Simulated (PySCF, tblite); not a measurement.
# C4H12BP: geometry, infrared bands and NMR shifts

Aim: predict the infrared bands and NMR shifts of C4H12BP (`CC(C)(C)BP`).

The runs use tblite 0.8.0 and PySCF 2.14.0, with density-fitted response routines of our own; the level of theory stands in each step. All values are computed, except where a source is named. Atoms count from 0, in the outputs and in this text.

**1. The molecule as given**

18 atoms, charge 0, multiplicity 1; geometry from: force field or distance geometry start.

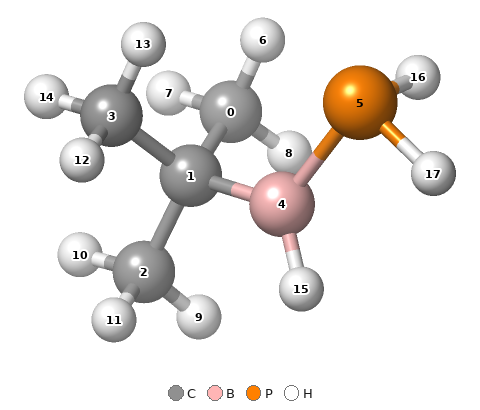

As it starts; carbon grey, boron pink, phosphorus orange, hydrogen white, atoms numbered; sticks join atoms by distance.

**2. Relaxing the molecule with GFN2-xTB**

The job: settings as JSON, then the geometry in Å.

```
{"job": {"kind": "relax", "xc": "GFN2-xTB", "basis": "xTB"}, "charge": 0, "multiplicity": 1}
C      0.256100     1.137100    -0.894900
C     -0.351300     0.121600     0.082100
C     -1.733200    -0.315400    -0.394400
C     -0.469600     0.759700     1.480700
B      0.609000    -1.182900     0.177200
P      2.443600    -1.048200     0.754000
H      1.242500     1.499700    -0.551900
H     -0.412700     2.029700    -0.979800
H      0.371200     0.688700    -1.903800
H     -1.687400    -0.773400    -1.404000
H     -2.424200     0.564600    -0.460500
H     -2.200500    -1.053400     0.300500
H     -0.889600     0.025200     2.229600
H      0.526000     1.093900     1.857000
H     -1.148100     1.642600     1.459400
H      0.183300    -2.246200    -0.103700
H      2.917200    -0.505700    -0.505500
H      2.758800    -2.431400     0.419900
```

On the command line:

```
OMP_NUM_THREADS=1 python probes_run.py task.json out
```

One launch serves the whole session: the jobs run in the order shown.

The program printed:

```text
step      E/eV     max force
  0    -500.72591    1.340
  1    -500.86832    0.828
  2    -500.92448    0.466
  3    -500.93672    0.308
  4    -500.94682    0.261
  5    -500.95086    0.174
  6    -500.95762    0.198
  7    -500.96153    0.216
  8    -500.96569    0.201
  9    -500.96890    0.185
 10    -500.97303    0.201
 11    -500.97925    0.232
 12    -500.98844    0.335
 13    -500.99755    0.306
 14    -501.00458    0.255
 15    -501.00983    0.183
 16    -501.01499    0.199
 17    -501.02094    0.232
 18    -501.02509    0.160
 19    -501.02762    0.125
 20    -501.02969    0.126
 21    -501.03253    0.186
 22    -501.03619    0.175
 23    -501.03976    0.199
 24    -501.04241    0.146
 25    -501.04434    0.098
 26    -501.04574    0.144
 27    -501.04693    0.096
 28    -501.04796    0.078
 29    -501.04877    0.062
 30    -501.04932    0.056
 31    -501.04998    0.067
 32    -501.05063    0.058
 33    -501.05115    0.058
 34    -501.05142    0.032
 35    -501.05159    0.037
 36    -501.05181    0.046
 37    -501.05215    0.070
 38    -501.05264    0.076
 39    -501.05315    0.050
 40    -501.05353    0.045
 41    -501.05383    0.054
 42    -501.05411    0.055
 43    -501.05436    0.042
 44    -501.05454    0.032
 45    -501.05468    0.030
 46    -501.05482    0.035
 47    -501.05500    0.036
 48    -501.05517    0.035
 49    -501.05531    0.029
 50    -501.05543    0.027
 51    -501.05557    0.039
 52    -501.05574    0.039
 53    -501.05591    0.031
 54    -501.05604    0.023
 55    -501.05613    0.019
 56    -501.05619    0.015
 57    -501.05623    0.011
 58    -501.05625    0.010
 59    -501.05628    0.011
 60    -501.05633    0.021
 61    -501.05641    0.033
 62    -501.05653    0.040
 63    -501.05666    0.033
 64    -501.05678    0.027
 65    -501.05689    0.028
 66    -501.05702    0.031
 67    -501.05721    0.040
 68    -501.05740    0.034
 69    -501.05756    0.031
 70    -501.05766    0.027
 71    -501.05776    0.028
 72    -501.05786    0.030
 73    -501.05796    0.024
 74    -501.05804    0.023
 75    -501.05812    0.024
 76    -501.05826    0.040
 77    -501.05852    0.053
 78    -501.05890    0.061
 79    -501.05926    0.047
 80    -501.05946    0.028
 81    -501.05957    0.026
 82    -501.05972    0.041
 83    -501.05998    0.052
 84    -501.06028    0.053
 85    -501.06046    0.045
 86    -501.06065    0.039
 87    -501.06083    0.035
 88    -501.06142    0.067
 89    -501.06200    0.079
 90    -501.06277    0.060
 91    -501.06340    0.067
 92    -501.06404    0.071
 93    -501.06461    0.072
 94    -501.06508    0.054
 95    -501.06434    0.166
 96    -501.06551    0.028
 97    -501.06562    0.026
 98    -501.06587    0.026
 99    -501.06606    0.026
100    -501.06628    0.035
101    -501.06646    0.035
102    -501.06669    0.038
103    -501.06695    0.042
104    -501.06720    0.043
105    -501.06740    0.037
106    -501.06761    0.033
107    -501.06786    0.046
108    -501.06811    0.041
109    -501.06826    0.022
110    -501.06831    0.028
111    -501.06836    0.019
112    -501.06843    0.017
113    -501.06870    0.026
114    -501.06882    0.030
115    -501.06898    0.032
116    -501.06908    0.023
117    -501.06916    0.017
118    -501.06921    0.015
119    -501.06924    0.015
120    -501.06927    0.013
121    -501.06929    0.010
```

Hardware: 1 thread of Arm Neoverse N1, shared host.

Relaxation path: (not every step is listed)

```
step  energy from step 0 (eV)  largest force (eV/Å)
   0                   0.0000                1.3399
   1                  -0.1424                0.8285
   2                  -0.1986                0.4656
   3                  -0.2108                0.3076
   4                  -0.2209                0.2607
   5                  -0.2249                0.1739
   6                  -0.2317                0.1976
   7                  -0.2356                0.2161
   8                  -0.2398                0.2012
  18                  -0.2992                0.1595
  28                  -0.3220                0.0779
  38                  -0.3267                0.0764
  48                  -0.3293                0.0350
  58                  -0.3303                0.0101
  68                  -0.3315                0.0344
  78                  -0.3330                0.0614
  88                  -0.3355                0.0670
  98                  -0.3400                0.0257
 108                  -0.3422                0.0406
 116                  -0.3432                0.0234
 117                  -0.3433                0.0167
 118                  -0.3433                0.0150
 119                  -0.3433                0.0145
 120                  -0.3434                0.0128
 121                  -0.3434                0.0098
```

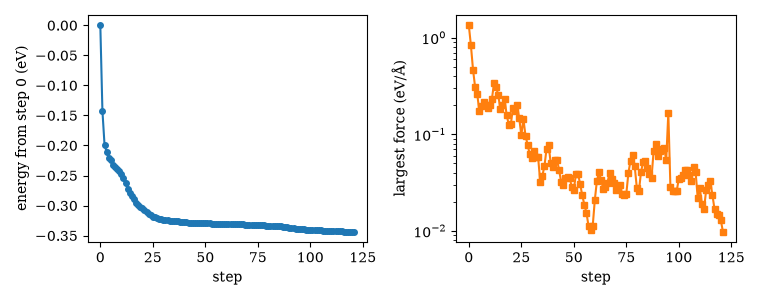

Energy and force, step by step.

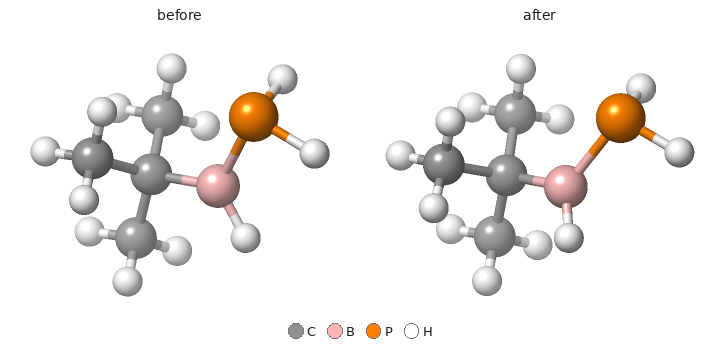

Before and after, at one scale.

Close pairs (by a distance rule), those that changed most:

```
  bond  before (Å)  after (Å)  change (Å)
P5–H17       1.457      1.380      -0.078
P5–H16       1.451      1.378      -0.073
 B4–P5       1.928      1.862      -0.066
C3–H12       1.130      1.087      -0.043
C2–H10       1.121      1.089      -0.032
 C1–B4       1.623      1.593      -0.030
 C0–H7       1.119      1.089      -0.029
C2–H11       1.116      1.087      -0.029
```

The final coordinates are the input of the step that follows.

**3. Infrared spectrum with GFN2-xTB**

The job: settings as JSON, then the geometry in Å.

```
{"job": {"kind": "ir", "xc": "GFN2-xTB", "basis": "xTB"}, "charge": 0, "multiplicity": 1}
C      0.329914     1.150824    -0.783623
C     -0.313429     0.090043     0.116854
C     -1.661243    -0.318351    -0.495716
C     -0.582172     0.729565     1.495418
B      0.614805    -1.169697     0.415584
P      2.473661    -1.096355     0.334029
H      1.264044     1.505627    -0.349104
H     -0.334487     2.004882    -0.908908
H      0.541964     0.738681    -1.769051
H     -1.517289    -0.751655    -1.483636
H     -2.312065     0.549412    -0.595060
H     -2.163007    -1.053763     0.128544
H     -1.094946     0.031477     2.152831
H      0.351949     1.024698     1.969958
H     -1.206154     1.614372     1.378357
H      0.133616    -2.120746     0.905715
H      2.701358    -0.532781    -0.902199
H      2.764721    -2.389917    -0.048309
```

The program printed:

```text
mode    cm-1     km/mol
  1      44.5      0.85
  2     143.8      2.17
  3     197.0      0.63
  4     207.4      3.20
  5     244.4      0.11
  6     276.2      0.50
  7     283.0      1.24
  8     304.4      8.82
  9     382.2      0.06
 10     386.4      4.63
 11     438.7      1.21
 12     491.3     59.64
 13     639.4      6.56
 14     725.5     84.47
 15     784.1      5.62
 16     812.0      8.19
 17     909.8     18.65
 18     963.2      0.06
 19     964.8      1.03
 20     968.7      1.13
 21    1015.4     23.81
 22    1029.8     28.09
 23    1061.8    120.77
 24    1133.4     28.17
 25    1197.2      2.34
 26    1227.1      4.34
 27    1256.9      1.23
 28    1398.4      2.07
 29    1404.6      2.63
 30    1426.1      0.25
 31    1491.4      0.40
 32    1495.9      0.13
 33    1498.6      0.42
 34    1505.9      3.62
 35    1509.8      4.41
 36    1515.9      4.40
 37    2336.3     87.68
 38    2424.8    132.75
 39    2615.9     99.87
 40    3003.8     19.70
 41    3004.7      3.43
 42    3007.5     10.28
 43    3011.9    137.92
 44    3018.5     11.25
 45    3021.1     49.49
 46    3025.9     46.80
 47    3034.4     18.17
 48    3038.7     58.77
```

Hardware: 1 thread of Arm Neoverse N1, shared host.

The strongest bands and the atoms that carry them (share of the mass-weighted mode):

```
cm⁻¹  km/mol                                 atoms
 491    59.6          H16 42 %, H15 24 %, H17 18 %
 726    84.5           H15 42 %, B4 37 %, H17 12 %
1062   120.8                     H15 35 %, B4 19 %
2336    87.7                    H17 57 %, H16 41 %
2425   132.8                    H16 56 %, H17 40 %
2616    99.9                              H15 92 %
3012   137.9  H10 35 %, H14 22 %, H7 20 %, H8 13 %
3039    58.8                    H11 67 %, H12 21 %
```

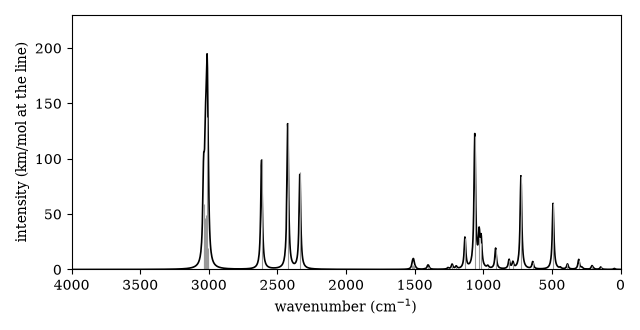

The infrared spectrum from these modes, unscaled. Lines are broadened to a width of 14 cm⁻¹ (Lorentzian).

**4. Shielding tensors: PBE0/pcSseg-1**

Same as in step 3 but for these lines:

```diff
@@ -1,2 +1,2 @@
-{"job": {"kind": "ir", "xc": "GFN2-xTB", "basis": "xTB"}, "charge": 0, "multiplicity": 1}
+{"job": {"kind": "nmr", "xc": "PBE0", "basis": "pcSseg-1"}, "charge": 0, "multiplicity": 1}
 C      0.329914     1.150824    -0.783623
```

Method: GIAO PBE0/pcSseg-1 NMR shielding, non-relativistic, gas phase.

The program printed:

```text
coarse grid: 14496 points
cycle   1  E = -525.3474871189  dE =  3.411e-01  |g| = 4.062e-01  |ddm| = 3.500e+00
cycle   2  E = -525.3315709465  dE =  1.592e-02  |g| = 4.802e-01  |ddm| = 8.992e-01
cycle   3  E = -525.3950119517  dE = -6.344e-02  |g| = 4.772e-02  |ddm| = 5.465e-01
cycle   4  E = -525.3954856082  dE = -4.737e-04  |g| = 2.273e-02  |ddm| = 7.188e-02
cycle   5  E = -525.3956057730  dE = -1.202e-04  |g| = 3.522e-03  |ddm| = 2.247e-02
cycle   6  E = -525.3956087555  dE = -2.982e-06  |g| = 1.298e-03  |ddm| = 5.584e-03
final grid: 132432 points
cycle   7  E = -525.4319178549  dE = -5.458e-05  |g| = 9.275e-03  |ddm| = 4.042e-02
cycle   8  E = -525.4319053498  dE =  1.251e-05  |g| = 1.150e-02  |ddm| = 1.941e-02
cycle   9  E = -525.4319406009  dE = -3.525e-05  |g| = 8.049e-04  |ddm| = 1.173e-02
cycle  10  E = -525.4319407499  dE = -1.490e-07  |g| = 2.602e-04  |ddm| = 1.140e-03
cycle  11  E = -525.4319407662  dE = -1.639e-08  |g| = 4.448e-05  |ddm| = 2.506e-04
cycle  12  E = -525.4319407667  dE = -4.477e-10  |g| = 1.382e-05  |ddm| = 6.310e-05
converged SCF energy = -525.4319407667

GIAO shielding tensors (ppm)
atom      isotropic    diamagn.    paramagn.     s11        s22        s33       span
  0 C      156.074     249.737     -93.662    140.519    147.860    179.844     39.324
  1 C      152.716     245.153     -92.436    133.150    151.879    173.121     39.970
  2 C      157.238     247.778     -90.540    134.121    151.815    185.776     51.655
  3 C      159.731     248.919     -89.187    143.140    149.658    186.395     43.255
  4 B        3.914     196.295    -192.382    -95.137    -14.877    121.754    216.891
  5 P      520.824     968.847    -448.024    444.569    513.418    604.484    159.914
  6 H       30.350      32.917      -2.567     26.184     29.540     35.325      9.142
  7 H       30.820      32.187      -1.367     27.188     29.225     36.048      8.860
  8 H       30.455      32.616      -2.160     26.994     28.318     36.054      9.060
  9 H       30.540      31.328      -0.788     26.483     28.165     36.973     10.490
 10 H       30.829      31.480      -0.651     27.248     28.994     36.244      8.996
 11 H       30.386      31.287      -0.901     26.307     27.836     37.015     10.707
 12 H       30.775      31.295      -0.521     26.708     28.242     37.374     10.667
 13 H       31.096      31.356      -0.259     26.228     29.812     37.248     11.021
 14 H       30.798      31.407      -0.608     27.737     28.263     36.396      8.659
 15 H       22.987      31.794      -8.807     14.914     26.480     27.567     12.653
 16 H       28.952      31.361      -2.409     23.316     28.948     34.592     11.275
 17 H       29.073      29.975      -0.902     24.248     26.095     36.877     12.629
```

Run time: 35 s. Hardware: 1 thread of Arm Neoverse N1, shared host; peak memory 0.77 GiB.

The references, computed at this level on geometries of the same kind, shield at (ppm): ¹H TMS 31.72, ¹³C TMS 186.9, ³¹P H3PO4 318.4, ¹¹B BF3·OEt2 100.1. Their shielding less the atom's gives the shift. The references are single molecules in the gas phase, so shifts against H2O, NH3, PH3, H3PO4 or CFCl3 are not on the usual liquid scales and can be off by tens of ppm. Atoms listed in one row are averaged.

```
                         atoms                               environment  σ (ppm)  δ (ppm)  δ scaled to CDCl3
                            C1  fully substituted sp3 carbon bonded to B    152.7     34.2               31.5
                    C0, C2, C3                             methyl carbon    157.7     29.2               26.6
                           H15        hydrogen on a boron bonded to C, P    22.99     8.73                  –
                      H16, H17      hydrogen on a phosphorus bonded to B    29.01     2.70                  –
H6, H7, H8, H9, H10 and 4 more               hydrogen on a methyl carbon    30.67     1.04               1.09
                            B4                   boron bonded to C, P, H      3.9     96.2                  –
                            P5               phosphorus bonded to B, 2 H    520.8   -202.4                  –
```

The scaled column applies a straight-line fit of computed shieldings to shifts measured in CDCl3 (root-mean-square error 0.16 ppm for H, 1.9 ppm for C).

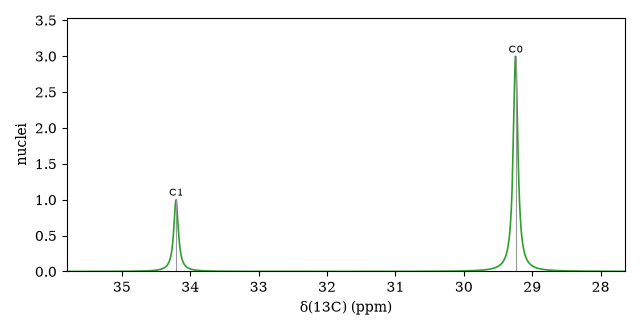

¹³C lines at the computed shifts, without couplings. Lines are broadened to a width of 0.08 ppm (Lorentzian).

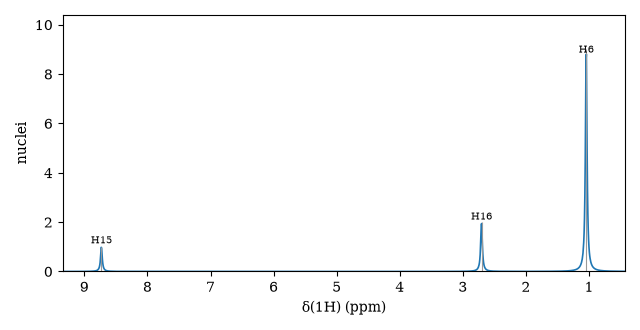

¹H lines at the computed shifts, without couplings. Lines are broadened to a width of 0.03 ppm (Lorentzian).

Charges from the same density, by scheme (e):

```
     atoms  Mulliken    IAO  Hirshfeld  ESP fit
C0, C2, C3     -0.18  -0.41      -0.12    -0.55
        C1     -0.68  -0.07      -0.04     0.58
        B4      0.15  -0.06       0.10     0.07
        P5     -0.11   0.11       0.02    -0.34
```

ESP fit charges:

C0 -0.62; C1 0.58; C2 -0.60; C3 -0.42; B4 0.07; P5 -0.34; H6 0.16; H7 0.14; H8 0.13; H9 0.14; H10 0.15; H11 0.12; H12 0.10; H13 0.10; H14 0.10; H15 -0.05; H16 0.11; H17 0.12

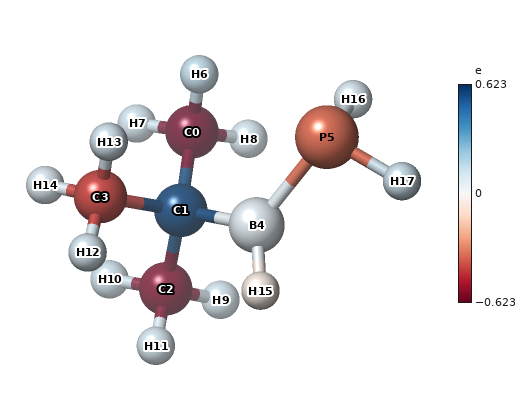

ESP fit charges, as colours on the atoms.

Mayer bond orders: C0–C1 1.02, C1–C2 1.02, C1–C3 1.00, C1–B4 0.92, B4–P5 1.24.

**5. Summary of results**

| quantity | value |
| --- | --- |
| strongest single infrared mode (GFN2-xTB) | 3012 cm⁻¹, 138 km/mol |
| zero-point energy (GFN2-xTB) | 94.2 kcal/mol |
| ¹³C shifts against TMS (PBE0/pcSseg-1, means over atoms taken as alike) | 34.2, 29.2 ppm |
| ¹H shifts against TMS (PBE0/pcSseg-1, means over atoms taken as alike) | 8.73, 2.70, 1.04 ppm |
| ¹¹B shifts against BF3·OEt2 (PBE0/pcSseg-1) | 96.2 ppm |
| ³¹P shifts against H3PO4 (PBE0/pcSseg-1) | -202.4 ppm |

What this shows: Over 121 steps the energy fell by 0.343 eV; of the close pairs, P5–H17 changed most, 1.457 to 1.380 Å. All 48 modes are real, so the xTB geometry is a minimum. The strongest single mode, at 3012 cm⁻¹, moves mainly H10, H14 and H7. GFN2-xTB is a fitted tight-binding method: band positions and strengths are rough. Its intensities can rank the bands wrongly. At PBE0/pcSseg-1: The largest span, 217 ppm, is at B4, where the paramagnetic term is -192 ppm.
